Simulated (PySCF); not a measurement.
# C3H8O2Si: core binding energies at several levels of theory, part 3 of 4

PySCF 2.14.0. Atoms count from 0. Earlier steps stand in the parts before.

## Step 7: Core-electron binding energies: HF, X2C

What the job is given:

```
{"job": {"kind": "xps", "xc": "HF"}, "charge": 0, "multiplicity": 1}
C     -2.770783    -0.155305     0.400710
C     -1.788700     0.579391     0.931497
O     -0.462126     0.433574     0.756173
C     -0.015022    -0.615529    -0.084083
Si     1.872985    -0.494062    -0.092588
O      2.307866     1.047497    -0.544107
H     -2.591409    -0.998305    -0.267873
H     -3.804253     0.093229     0.643396
H     -1.991687     1.421264     1.600625
H     -0.425075    -0.492894    -1.105164
H     -0.366787    -1.596806     0.289597
H      2.372601    -0.844046     1.272244
H      2.441121    -1.428808    -1.101746
H      1.816069     1.740663    -0.090722
```

With the program's defaults for keys left out, this is: delta-SCF UKS HF, pcX-2 on the ionised atom, pcseg-1 elsewhere, spin-free X2C.

The log of the run:

```text
ground state, core basis on atom 0 (C), 159 functions
  cycle   1  E = -557.42903619  |g| = 6.54e-01
  cycle   2  E = -557.51823887  |g| = 3.44e-01
  cycle   3  E = -557.54147796  |g| = 7.52e-02
  cycle   4  E = -557.54312890  |g| = 1.45e-02
  cycle   5  E = -557.54320302  |g| = 4.65e-03
  cycle   6  E = -557.54321073  |g| = 1.15e-03
  cycle   7  E = -557.54321176  |g| = 5.98e-04
  cycle   8  E = -557.54321191  |g| = 1.76e-04
  E(ground) = -557.54321191 Eh
hole in C 1s of atom 0
  cycle   1  E = -546.31744560  |g| = 1.49e+00
  cycle   2  E = -546.65628387  |g| = 8.30e-01
  cycle   3  E = -546.87960263  |g| = 1.26e-01
  cycle   4  E = -546.88684139  |g| = 4.69e-02
  cycle   5  E = -546.88811923  |g| = 2.09e-02
  cycle   6  E = -546.88897556  |g| = 1.24e-02
  cycle   7  E = -546.88937110  |g| = 7.46e-03
  cycle   8  E = -546.88959686  |g| = 4.63e-03
  cycle   9  E = -546.88970569  |g| = 1.74e-03
  cycle  10  E = -546.88971902  |g| = 7.90e-04
  cycle  11  E = -546.88972089  |g| = 3.74e-04
  E(ion) = -546.88972089 Eh   <S^2> = 0.8223   hole on atom = 1.000   binding energy = 289.896 eV
ground state, core basis on atom 1 (C), 159 functions
  cycle   1  E = -557.54621137  |g| = 2.92e-02
  cycle   2  E = -557.54631337  |g| = 6.41e-03
  cycle   3  E = -557.54632266  |g| = 3.33e-03
  cycle   4  E = -557.54632524  |g| = 4.58e-04
  E(ground) = -557.54632524 Eh
hole in C 1s of atom 1
  cycle   1  E = -546.23963732  |g| = 1.49e+00
  cycle   2  E = -546.52259394  |g| = 9.17e-01
  cycle   3  E = -546.79468918  |g| = 1.42e-01
  cycle   4  E = -546.80479088  |g| = 4.01e-02
  cycle   5  E = -546.80650090  |g| = 2.58e-02
  cycle   6  E = -546.80850852  |g| = 2.14e-02
  cycle   7  E = -546.81043311  |g| = 1.95e-02
  cycle   8  E = -546.81237248  |g| = 1.73e-02
  cycle   9  E = -546.81604571  |g| = 7.37e-03
  cycle  10  E = -546.81611150  |g| = 4.38e-03
  cycle  11  E = -546.81620722  |g| = 1.84e-03
  cycle  12  E = -546.81621296  |g| = 6.44e-04
  cycle  13  E = -546.81621416  |g| = 2.46e-04
  E(ion) = -546.81621416 Eh   <S^2> = 1.1359   hole on atom = 1.000   binding energy = 291.981 eV
ground state, core basis on atom 2 (O), 159 functions
  cycle   1  E = -557.57472842  |g| = 3.72e-02
  cycle   2  E = -557.57485237  |g| = 8.95e-03
  cycle   3  E = -557.57486477  |g| = 5.24e-03
  cycle   4  E = -557.57486949  |g| = 5.97e-04
  cycle   5  E = -557.57486966  |g| = 2.45e-04
  E(ground) = -557.57486966 Eh
hole in O 1s of atom 2
  cycle   1  E = -536.96194339  |g| = 2.21e+00
  cycle   2  E = -537.45676931  |g| = 1.21e+00
  cycle   3  E = -537.78210204  |g| = 1.23e-01
  cycle   4  E = -537.78711190  |g| = 3.07e-02
  cycle   5  E = -537.78764291  |g| = 1.43e-02
  cycle   6  E = -537.78787546  |g| = 6.23e-03
  cycle   7  E = -537.78792578  |g| = 2.30e-03
  cycle   8  E = -537.78793559  |g| = 1.34e-03
  cycle   9  E = -537.78794150  |g| = 1.19e-03
  cycle  10  E = -537.78794592  |g| = 1.16e-03
  cycle  11  E = -537.78795150  |g| = 1.15e-03
  cycle  12  E = -537.78796546  |g| = 1.13e-03
  cycle  13  E = -537.78803323  |g| = 1.00e-03
  cycle  14  E = -537.78812620  |g| = 9.31e-04
  cycle  15  E = -537.78809866  |g| = 7.41e-04
  cycle  16  E = -537.78812679  |g| = 1.67e-04
  cycle  17  E = -537.78812653  |g| = 1.25e-04
  E(ion) = -537.78812653 Eh   <S^2> = 0.8106   hole on atom = 1.000   binding energy = 538.425 eV
ground state, core basis on atom 3 (C), 159 functions
  cycle   1  E = -557.54508937  |g| = 4.33e-02
  cycle   2  E = -557.54528520  |g| = 2.43e-02
  cycle   3  E = -557.54538751  |g| = 3.90e-03
  cycle   4  E = -557.54539100  |g| = 6.76e-04
  cycle   5  E = -557.54539118  |g| = 2.70e-04
  E(ground) = -557.54539118 Eh
hole in C 1s of atom 3
  cycle   1  E = -546.26190277  |g| = 1.49e+00
  cycle   2  E = -546.59972808  |g| = 8.13e-01
  cycle   3  E = -546.81400968  |g| = 1.29e-01
  cycle   4  E = -546.82048847  |g| = 3.94e-02
  cycle   5  E = -546.82137671  |g| = 1.83e-02
  cycle   6  E = -546.82190175  |g| = 1.10e-02
  cycle   7  E = -546.82222972  |g| = 4.99e-03
  cycle   8  E = -546.82229810  |g| = 2.10e-03
  cycle   9  E = -546.82230769  |g| = 1.08e-03
  cycle  10  E = -546.82230995  |g| = 6.33e-04
  cycle  11  E = -546.82231087  |g| = 3.03e-04
  E(ion) = -546.82231087 Eh   <S^2> = 0.7941   hole on atom = 1.000   binding energy = 291.790 eV
ground state, core basis on atom 4 (Si), 170 functions
  cycle   1  E = -557.61890824  |g| = 7.68e-02
  cycle   2  E = -557.61924651  |g| = 9.53e-03
  cycle   3  E = -557.61926460  |g| = 2.99e-03
  cycle   4  E = -557.61926698  |g| = 8.93e-04
  cycle   5  E = -557.61926730  |g| = 3.03e-04
  E(ground) = -557.61926730 Eh
hole in Si 1s of atom 4
  cycle   1  E = -488.65867637  |g| = 4.32e+00
  cycle   2  E = -489.59990166  |g| = 9.98e-01
  cycle   3  E = -489.69388169  |g| = 1.05e-01
  cycle   4  E = -489.69683195  |g| = 4.30e-02
  cycle   5  E = -489.69754959  |g| = 8.34e-03
  cycle   6  E = -489.69761112  |g| = 3.31e-03
  cycle   7  E = -489.69762943  |g| = 1.59e-03
  cycle   8  E = -489.69763532  |g| = 7.38e-04
  cycle   9  E = -489.69763662  |g| = 3.41e-04
  E(ion) = -489.69763662 Eh   <S^2> = 0.7543   hole on atom = 1.000   binding energy = 1848.242 eV
hole in Si 2p of atom 4
  cycle   1  E = -553.37350724  |g| = 1.21e+00
  cycle   2  E = -553.65455092  |g| = 3.96e-01
  cycle   3  E = -553.68289559  |g| = 4.81e-02
  cycle   4  E = -553.68382145  |g| = 2.43e-02
  cycle   5  E = -553.68414182  |g| = 7.60e-03
  cycle   6  E = -553.68422749  |g| = 3.69e-03
  cycle   7  E = -553.68425786  |g| = 1.63e-03
  cycle   8  E = -553.68426463  |g| = 6.28e-04
  cycle   9  E = -553.68426549  |g| = 2.35e-04
  E(ion) = -553.68426549 Eh   <S^2> = 0.7601   hole on atom = 1.002   binding energy = 107.077 eV
  2p3/2 = 106.888 eV   2p1/2 = 107.483 eV
ground state, core basis on atom 5 (O), 159 functions
  cycle   1  E = -557.57627173  |g| = 3.56e-02
  cycle   2  E = -557.57638758  |g| = 7.32e-03
  cycle   3  E = -557.57639572  |g| = 4.11e-03
  cycle   4  E = -557.57639858  |g| = 4.99e-04
  E(ground) = -557.57639858 Eh
hole in O 1s of atom 5
  cycle   1  E = -537.00708967  |g| = 2.20e+00
  cycle   2  E = -537.54373369  |g| = 1.13e+00
  cycle   3  E = -537.80637626  |g| = 9.62e-02
  cycle   4  E = -537.80901829  |g| = 1.99e-02
  cycle   5  E = -537.80937721  |g| = 9.76e-03
  cycle   6  E = -537.80948229  |g| = 3.58e-03
  cycle   7  E = -537.80949632  |g| = 1.22e-03
  cycle   8  E = -537.80949795  |g| = 4.96e-04
  E(ion) = -537.80949795 Eh   <S^2> = 0.7678   hole on atom = 1.000   binding energy = 537.885 eV
```

Run time: 46 s. Hardware: 1 thread of Arm Neoverse V1, shared host; peak memory 0.65 GiB.

Binding energies by hole, beside the orbital energy of the ground state; the difference holds orbital relaxation and, for a density functional, its self-interaction error:

```
       hole  stands for                                    environment  ΔSCF (eV; 2p as the shell's mean)  −ε (eV)   ⟨S²⟩
  C1s on C0          C0  β carbon of an enol-ether or enamine type C=C                             289.90    305.5  0.822
  C1s on C1          C1                   alkene carbon bearing oxygen                  291.98 (doubtful)    307.7  1.136
  O1s on O2          O2                                   ether oxygen                             538.42    560.9  0.811
  C1s on C3          C3                     sp3 CH2 bonded to O and Si                             291.79    307.0  0.794
Si1s on Si4         Si4                    silicon bonded to C, O, 2 H                            1848.24   1876.5  0.754
Si2p on Si4         Si4                    silicon bonded to C, O, 2 H                             107.09    115.5  0.760
  O1s on O5          O5                         oxygen bonded to Si, H                             537.88    559.7  0.768
```

Doubtful: the ion did not converge, its hole moved, or its ⟨S²⟩ is well above 0.75.

With the spin-orbit splitting: Si4 2p3/2 106.89, 2p1/2 107.48 eV. The table gives each 2p level as the mean over the whole 2p shell (two parts 2p3/2, one part 2p1/2), which differs a little from the single hole in the log.

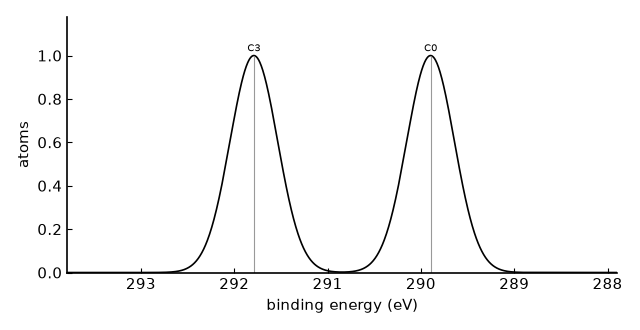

The C1s photoelectron lines, weighted by the number of atoms. Only 2 of the 3 C atoms are covered by sound results. Lines are broadened to a width of 0.60 eV (Gaussian).

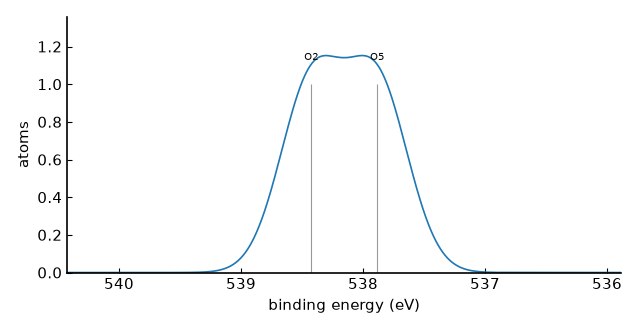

The O1s photoelectron lines, weighted by the number of atoms. Lines are broadened to a width of 0.60 eV (Gaussian).

## Step 8: X-ray photoelectron lines: SCAN, X2C

Same as in step 7 but for these lines:

```diff
@@ -1,2 +1,2 @@
-{"job": {"kind": "xps", "xc": "HF"}, "charge": 0, "multiplicity": 1}
+{"job": {"kind": "xps", "basis": "pcX-1"}, "charge": 0, "multiplicity": 1}
 C     -2.770783    -0.155305     0.400710
```

Level: delta-SCF UKS SCAN, pcX-1 on the ionised atom, pcseg-1 elsewhere, spin-free X2C.

The log of the run:

```text
ground state, core basis on atom 0 (C), 138 functions
  cycle   1  E = -559.44662654  |g| = 8.10e-01
  cycle   2  E = -559.16759896  |g| = 1.43e+00
  cycle   3  E = -559.57211697  |g| = 1.68e-01
  cycle   4  E = -559.57802967  |g| = 6.02e-02
  cycle   5  E = -559.57874297  |g| = 2.47e-02
  cycle   6  E = -559.57887297  |g| = 1.20e-02
  cycle   7  E = -559.57891035  |g| = 3.65e-03
  cycle   8  E = -559.57891137  |g| = 8.55e-04
  cycle   9  E = -559.57891067  |g| = 1.76e-04
  E(ground) = -559.62442864 Eh
hole in C 1s of atom 0
  cycle   1  E = -548.35003235  |g| = 1.50e+00
  cycle   2  E = -546.15427901  |g| = 2.12e+00
  cycle   3  E = -548.51118244  |g| = 9.26e-01
  cycle   4  E = -548.86858216  |g| = 3.25e-01
  cycle   5  E = -548.90710928  |g| = 1.76e-01
  cycle   6  E = -548.91614515  |g| = 1.08e-01
  cycle   7  E = -548.92063909  |g| = 1.46e-02
  cycle   8  E = -548.92074122  |g| = 5.45e-03
  cycle   9  E = -548.92076217  |g| = 2.49e-03
  cycle  10  E = -548.92076543  |g| = 1.49e-03
  cycle  11  E = -548.92076791  |g| = 5.36e-04
  cycle  12  E = -548.92076921  |g| = 4.44e-04
  E(ion) = -548.96557655 Eh   <S^2> = 0.7761   hole on atom = 1.000   binding energy = 290.042 eV
ground state, core basis on atom 1 (C), 138 functions
  cycle   1  E = -559.57781548  |g| = 5.34e-02
  cycle   2  E = -559.57526274  |g| = 1.10e-01
  cycle   3  E = -559.57844671  |g| = 1.38e-02
  cycle   4  E = -559.57848028  |g| = 6.84e-03
  cycle   5  E = -559.57848790  |g| = 8.90e-04
  cycle   6  E = -559.57848908  |g| = 2.72e-04
  E(ground) = -559.62427445 Eh
hole in C 1s of atom 1
  cycle   1  E = -548.27571778  |g| = 1.50e+00
  cycle   2  E = -544.91485551  |g| = 2.69e+00
  cycle   3  E = -548.52286122  |g| = 7.85e-01
  cycle   4  E = -548.71875492  |g| = 5.21e-01
  cycle   5  E = -548.81109062  |g| = 2.49e-01
  cycle   6  E = -548.83037963  |g| = 1.53e-01
  cycle   7  E = -548.84063298  |g| = 2.69e-02
  cycle   8  E = -548.84109866  |g| = 1.35e-02
  cycle   9  E = -548.84135224  |g| = 7.49e-03
  cycle  10  E = -548.84153933  |g| = 6.17e-03
  cycle  11  E = -548.84164013  |g| = 3.23e-03
  cycle  12  E = -548.84165908  |g| = 1.74e-03
  cycle  13  E = -548.84166155  |g| = 6.26e-04
  cycle  14  E = -548.84166328  |g| = 1.21e-04
  E(ion) = -548.88584262 Eh   <S^2> = 0.8417   hole on atom = 1.000   binding energy = 292.208 eV
ground state, core basis on atom 2 (O), 138 functions
  cycle   1  E = -559.57969155  |g| = 3.87e-02
  cycle   2  E = -559.57903364  |g| = 5.89e-02
  cycle   3  E = -559.57992241  |g| = 1.36e-02
  cycle   4  E = -559.57995330  |g| = 9.51e-03
  cycle   5  E = -559.57997195  |g| = 1.51e-03
  cycle   6  E = -559.57997187  |g| = 2.26e-04
  E(ground) = -559.62320459 Eh
hole in O 1s of atom 2
  cycle   1  E = -538.93824271  |g| = 2.23e+00
  cycle   2  E = -537.87849642  |g| = 2.47e+00
  cycle   3  E = -539.49900352  |g| = 7.18e-01
  cycle   4  E = -539.59535868  |g| = 5.37e-01
  cycle   5  E = -539.75572086  |g| = 1.07e-01
  cycle   6  E = -539.76038873  |g| = 3.48e-02
  cycle   7  E = -539.76094136  |g| = 1.01e-02
  cycle   8  E = -539.76097518  |g| = 6.12e-03
  cycle   9  E = -539.76099277  |g| = 1.87e-03
  cycle  10  E = -539.76099504  |g| = 9.71e-04
  cycle  11  E = -539.76099830  |g| = 8.07e-04
  cycle  12  E = -539.76100301  |g| = 6.55e-04
  cycle  13  E = -539.76100765  |g| = 3.45e-04
  E(ion) = -539.80511466 Eh   <S^2> = 0.7634   hole on atom = 1.000   binding energy = 539.278 eV
ground state, core basis on atom 3 (C), 138 functions
  cycle   1  E = -559.57721798  |g| = 3.32e-02
  cycle   2  E = -559.57693737  |g| = 4.56e-02
  cycle   3  E = -559.57741410  |g| = 8.03e-03
  cycle   4  E = -559.57741765  |g| = 7.08e-03
  cycle   5  E = -559.57742842  |g| = 1.13e-03
  cycle   6  E = -559.57742586  |g| = 3.35e-04
  E(ground) = -559.62238990 Eh
hole in C 1s of atom 3
  cycle   1  E = -548.28545359  |g| = 1.51e+00
  cycle   2  E = -545.71414318  |g| = 2.48e+00
  cycle   3  E = -548.23657966  |g| = 1.17e+00
  cycle   4  E = -548.75565206  |g| = 4.88e-01
  cycle   5  E = -548.82538574  |g| = 2.37e-01
  cycle   6  E = -548.84644744  |g| = 1.01e-01
  cycle   7  E = -548.85155637  |g| = 2.48e-02
  cycle   8  E = -548.85187052  |g| = 6.29e-03
  cycle   9  E = -548.85190280  |g| = 2.06e-03
  cycle  10  E = -548.85190743  |g| = 9.60e-04
  cycle  11  E = -548.85190881  |g| = 5.76e-04
  cycle  12  E = -548.85191034  |g| = 3.97e-04
  E(ion) = -548.89585289 Eh   <S^2> = 0.7726   hole on atom = 1.000   binding energy = 291.884 eV
ground state, core basis on atom 4 (Si), 150 functions
  cycle   1  E = -559.67704746  |g| = 1.85e-01
  cycle   2  E = -559.67675431  |g| = 5.99e-02
  cycle   3  E = -559.67664673  |g| = 5.83e-02
  cycle   4  E = -559.67752125  |g| = 1.09e-02
  cycle   5  E = -559.67753703  |g| = 6.97e-03
  cycle   6  E = -559.67754694  |g| = 3.60e-04
  E(ground) = -559.68050533 Eh
hole in Si 1s of atom 4
  cycle   1  E = -490.73160082  |g| = 4.35e+00
  cycle   2  E = -489.42889404  |g| = 2.40e+00
  cycle   3  E = -481.68083600  |g| = 3.04e+00
  cycle   4  E = -491.36272678  |g| = 9.48e-01
  cycle   5  E = -491.72134398  |g| = 3.84e-01
  cycle   6  E = -491.77014940  |g| = 1.16e-01
  cycle   7  E = -491.77520956  |g| = 7.17e-02
  cycle   8  E = -491.77717789  |g| = 3.78e-02
  cycle   9  E = -491.77779028  |g| = 1.02e-02
  cycle  10  E = -491.77784221  |g| = 2.66e-03
  cycle  11  E = -491.77784621  |g| = 5.63e-04
  cycle  12  E = -491.77784637  |g| = 1.54e-04
  E(ion) = -491.78936950 Eh   <S^2> = 0.7522   hole on atom = 1.000   binding energy = 1847.412 eV
hole in Si 2p of atom 4
  cycle   1  E = -555.38882031  |g| = 1.23e+00
  cycle   2  E = -553.89666738  |g| = 1.53e+00
  cycle   3  E = -555.38769114  |g| = 7.18e-01
  cycle   4  E = -555.67303403  |g| = 2.04e-01
  cycle   5  E = -555.68345121  |g| = 1.93e-01
  cycle   6  E = -555.69964815  |g| = 5.51e-02
  cycle   7  E = -555.70093382  |g| = 2.28e-02
  cycle   8  E = -555.70115804  |g| = 8.10e-03
  cycle   9  E = -555.70118507  |g| = 2.51e-03
  cycle  10  E = -555.70118704  |g| = 9.75e-04
  cycle  11  E = -555.70118822  |g| = 3.01e-04
  E(ion) = -555.71569913 Eh   <S^2> = 0.7513   hole on atom = 1.002   binding energy = 107.888 eV
  2p3/2 = 107.644 eV   2p1/2 = 108.266 eV
ground state, core basis on atom 5 (O), 138 functions
  cycle   1  E = -559.57969071  |g| = 3.75e-02
  cycle   2  E = -559.57978682  |g| = 2.45e-02
  cycle   3  E = -559.57997700  |g| = 5.55e-03
  cycle   4  E = -559.57998065  |g| = 4.60e-03
  cycle   5  E = -559.57998589  |g| = 9.84e-04
  cycle   6  E = -559.57998336  |g| = 2.88e-04
  E(ground) = -559.62255392 Eh
hole in O 1s of atom 5
  cycle   1  E = -538.98477149  |g| = 2.21e+00
  cycle   2  E = -537.00769590  |g| = 2.49e+00
  cycle   3  E = -539.45721895  |g| = 7.91e-01
  cycle   4  E = -539.73132834  |g| = 3.17e-01
  cycle   5  E = -539.75158629  |g| = 2.57e-01
  cycle   6  E = -539.77983026  |g| = 8.11e-02
  cycle   7  E = -539.78294693  |g| = 1.34e-02
  cycle   8  E = -539.78301903  |g| = 6.61e-03
  cycle   9  E = -539.78303893  |g| = 1.78e-03
  cycle  10  E = -539.78303894  |g| = 8.76e-04
  cycle  11  E = -539.78304091  |g| = 3.09e-04
  E(ion) = -539.82698310 Eh   <S^2> = 0.7611   hole on atom = 1.000   binding energy = 538.665 eV
```

Wall time 49 s (1 thread of Arm Neoverse V1, shared host); peak memory 0.57 GiB.

Binding energies by hole, beside the orbital energy of the ground state; the difference holds orbital relaxation and, for a density functional, its self-interaction error:

```
       hole  stands for                                    environment  ΔSCF (eV; 2p as the shell's mean)  −ε (eV)   ⟨S²⟩
  C1s on C0          C0  β carbon of an enol-ether or enamine type C=C                             290.04    273.2  0.776
  C1s on C1          C1                   alkene carbon bearing oxygen                             292.21    275.2  0.842
  O1s on O2          O2                                   ether oxygen                             539.28    517.7  0.763
  C1s on C3          C3                     sp3 CH2 bonded to O and Si                             291.88    274.9  0.773
Si1s on Si4         Si4                    silicon bonded to C, O, 2 H                            1847.41   1793.9  0.752
Si2p on Si4         Si4                    silicon bonded to C, O, 2 H                             107.85     96.7  0.751
  O1s on O5          O5                         oxygen bonded to Si, H                             538.66    516.4  0.761
```

With the spin-orbit splitting: Si4 2p3/2 107.64, 2p1/2 108.27 eV. The table gives each 2p level as the mean over the whole 2p shell (two parts 2p3/2, one part 2p1/2), which differs a little from the single hole in the log.

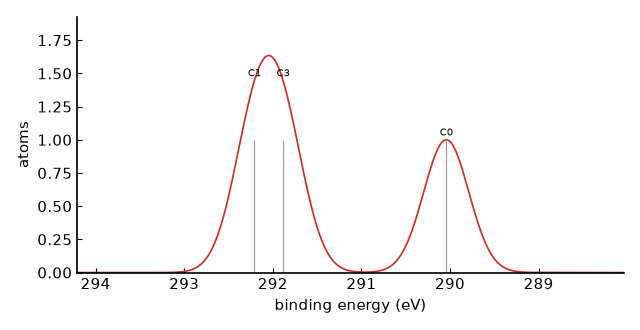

The C1s photoelectron lines, weighted by the number of atoms. Lines are broadened to a width of 0.60 eV (Gaussian).

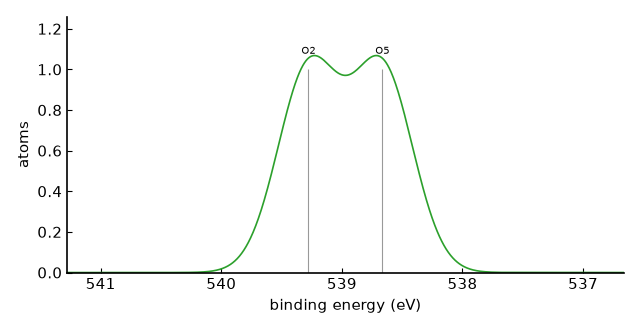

The O1s photoelectron lines, weighted by the number of atoms. Lines are broadened to a width of 0.60 eV (Gaussian).

(Part 3 of 4 ends here.)
